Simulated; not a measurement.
# CO on Os(0001): the work function

The potential energy of an electron, averaged over planes parallel to the surface, for a clean slab of Os(0001) and one with CO on its upper face (PBEsol). Zero is each slab's Fermi level.

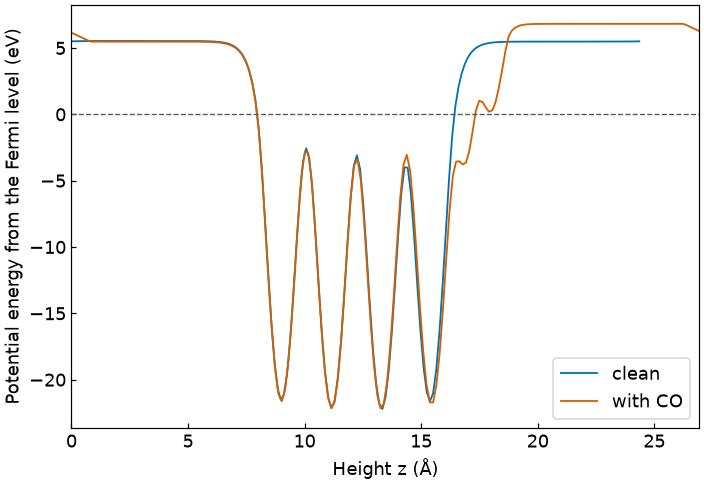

The layer holds 0.5 CO for each atom of the metal's top layer. CO raises the work function of the covered face from 5.47 to 6.81 eV; the bare lower face of the same slab stays at 5.47 eV. A rise means that the layer carries a dipole with its negative end outwards. The slopes at the cell's edges are the counter-step of the dipole correction.

Values given without a source come from calculations.

Run times and hardware (PBEsol, cutoff 420 eV), all on 4 threads of Arm Neoverse V1, shared host:

| run | formula | atoms | k-mesh | wall time |
| --- | --- | --- | --- | --- |
| relaxation of atoms | Os | 4 | 13×13×1 | 18 s |
| relaxation of atoms and DOS | Os8CO | 20 | 7×7×1 | 15 min |
